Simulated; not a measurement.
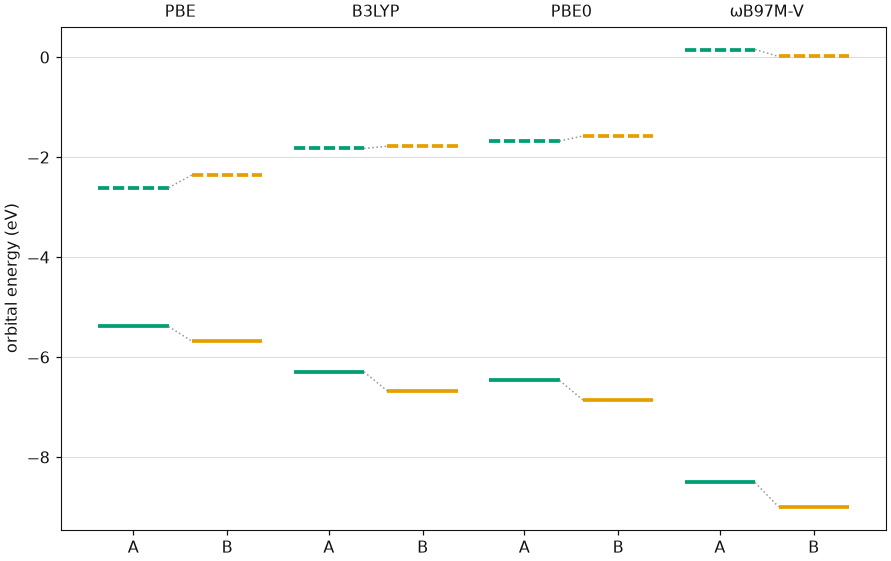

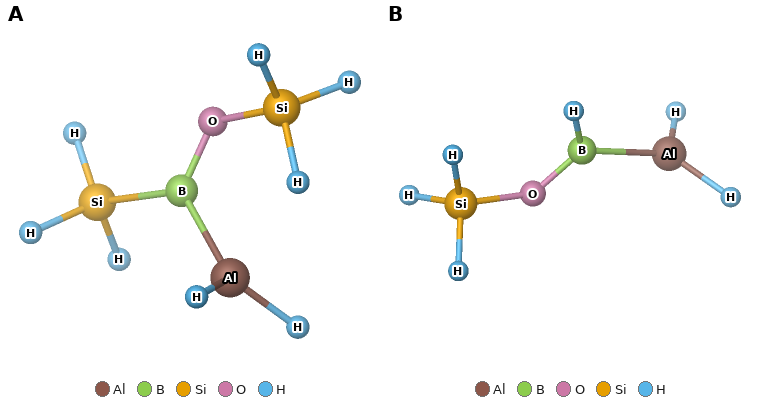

One change: A, AlBSi₂H₈O (SMILES [AlH2][B]([SiH3])O[SiH3]), becomes B, AlBSiH₆O (SMILES [AlH2][BH]O[SiH3]). SiH₃ on B is replaced by H. HOMO (solid) and LUMO (dashed) computed in def2-TZVPP at PBE0-D4/def2-TZVP geometries, both minima by their frequencies, gas phase. Empty levels above zero depend strongly on the basis.

Q: What does the change do to HOMO and LUMO?

A: PBE: the HOMO falls by 0.30 eV, the LUMO rises by 0.26 eV, and the separation goes from 2.77 to 3.33 eV. B3LYP: the HOMO falls by 0.39 eV, the LUMO rises by 0.05 eV, and the separation goes from 4.47 to 4.90 eV. PBE0: the HOMO falls by 0.39 eV, the LUMO rises by 0.10 eV, and the separation goes from 4.79 to 5.28 eV. ωB97M-V: the HOMO falls by 0.49 eV, the LUMO falls by 0.14 eV, and the separation goes from 8.66 to 9.01 eV.

Q: Do the functionals agree on the effect?

A: Not on every direction; the HOMO shift lies between −0.49 and −0.30 eV and the LUMO shift between −0.14 and 0.26 eV, while the separations themselves differ by up to 5.9 eV between functionals.

Caveats: one conformer of each flexible molecule.
